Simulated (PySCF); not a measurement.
**NMR shielding calculation, with input and output: C2H3F**

- system: C2H3F
- method: GIAO PBE0/pcSseg-1 NMR shielding, non-relativistic, gas phase (PySCF 2.14.0)

The geometry comes from this level: GFN2-xTB, MD frame at 11700 fs, 500 K. Figures and captions count atoms from 1; the log counts them from 0 in places.

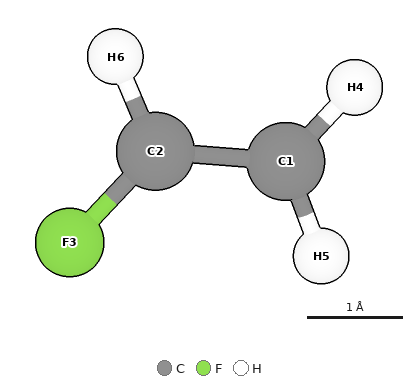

Figure 1. The structure as given in the input (ball-and-stick view, seen at a tilt; atoms are numbered from 1 in the order of the input). Bond lengths as drawn: C–C 1.40 Å, C–F 1.32 Å and C–H 1.07 to 1.08 Å.

## The input
```
{"job": {"kind": "nmr", "xc": "PBE0", "basis": "pcSseg-1", "pop": false}, "charge": 0, "multiplicity": 1}
C      7.419474    -0.873488    -6.633928
C      7.116953     0.480231    -6.447773
F      7.507647     1.259253    -5.458139
H      7.066207    -1.522391    -7.401394
H      8.099817    -1.316588    -5.916611
H      6.307672     0.893342    -7.037804
```

The first line tells a small driver script what to run in PySCF; the rest is the geometry in Å.

Machine: 1 CPU thread, shared host.

Command:
```bash
OMP_NUM_THREADS=1 python <driver script> task.json out
```

## What the program printed
```
coarse grid: 5120 points
cycle   1  E = -177.5419621992  dE =  2.069e-01  |g| = 4.305e-01  |ddm| = 2.004e+00
cycle   2  E = -177.5015123255  dE =  4.045e-02  |g| = 6.142e-01  |ddm| = 5.587e-01
cycle   3  E = -177.5755345908  dE = -7.402e-02  |g| = 8.055e-02  |ddm| = 3.734e-01
cycle   4  E = -177.5770061916  dE = -1.472e-03  |g| = 3.675e-02  |ddm| = 8.863e-02
cycle   5  E = -177.5772653067  dE = -2.591e-04  |g| = 8.148e-03  |ddm| = 2.569e-02
cycle   6  E = -177.5772787523  dE = -1.345e-05  |g| = 1.967e-03  |ddm| = 6.502e-03
cycle   7  E = -177.5772796663  dE = -9.140e-07  |g| = 1.534e-04  |ddm| = 1.275e-03
final grid: 50136 points
cycle   8  E = -177.6017215668  dE = -1.602e-05  |g| = 4.891e-03  |ddm| = 1.132e-02
cycle   9  E = -177.6017197645  dE =  1.802e-06  |g| = 6.090e-03  |ddm| = 6.748e-03
cycle  10  E = -177.6017271231  dE = -7.359e-06  |g| = 9.723e-04  |ddm| = 3.670e-03
cycle  11  E = -177.6017272786  dE = -1.554e-07  |g| = 1.463e-04  |ddm| = 7.177e-04
cycle  12  E = -177.6017272806  dE = -2.030e-09  |g| = 1.101e-04  |ddm| = 1.686e-04
cycle  13  E = -177.6017272837  dE = -3.129e-09  |g| = 9.248e-06  |ddm| = 7.896e-05
cycle  14  E = -177.6017272837  dE = -1.856e-11  |g| = 8.888e-07  |ddm| = 6.909e-06
```

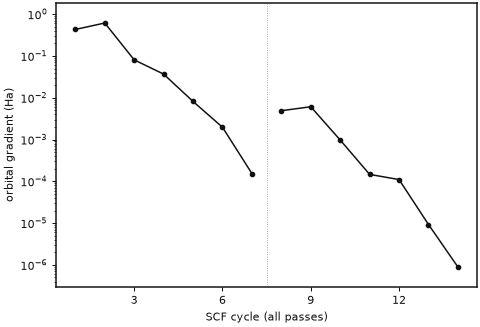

Figure 2. Convergence of the self-consistent field: orbital gradient against the SCF cycle. The dotted line marks the change from a coarse to the final integration grid. The first 7 cycles use a coarse grid, the final grid takes over at cycle 8, and the field converges after 14 cycles in all.

```
converged SCF energy = -177.6017272837

GIAO shielding tensors (ppm)
atom      isotropic    diamagn.    paramagn.     s11        s22        s33       span
  0 C       71.280     258.523    -187.243    -54.927    106.483    162.283    217.210
  1 C        8.715     260.392    -251.677   -111.655     53.803     83.997    195.652
  2 F      273.885     477.893    -204.008    178.294    219.768    423.593    245.300
  3 H       25.783      29.440      -3.657     22.698     26.644     28.006      5.308
  4 H       26.420      30.812      -4.392     22.586     25.719     30.956      8.370
  5 H       24.270      32.367      -8.097     22.085     23.051     27.673      5.588
```

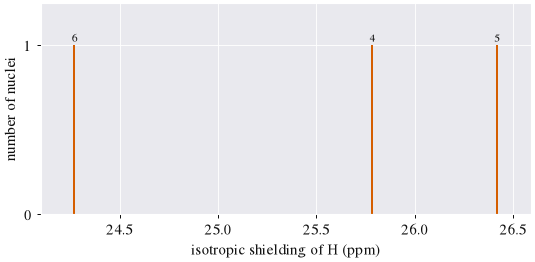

Figure 3. Isotropic shieldings of the hydrogen nuclei in this fixed geometry, labelled by atom number; shielding grows to the right, so chemical shift grows to the left. The least shielded is H6 (24.3 ppm), the most shielded H5 (26.4 ppm).

## Summary

```json
{"quantity": "outcome", "value": "converged"}
{"quantity": "total energy", "value": "−177.601727 hartree"}
{"quantity": "HOMO", "value": "−7.44 eV"}
{"quantity": "LUMO", "value": "−0.13 eV"}
{"quantity": "dipole moment", "value": "1.22 D"}
{"quantity": "isotropic shielding, C", "value": "8.7 to 71.3 ppm"}
{"quantity": "isotropic shielding, F", "value": "273.9 ppm"}
{"quantity": "isotropic shielding, H", "value": "24.3 to 26.4 ppm"}
{"quantity": "wall time", "value": "1.5 s"}
{"quantity": "peak memory", "value": "0.38 GiB"}
```

Hardware used: one thread of AMD EPYC 7B13. The machine was shared with other jobs.
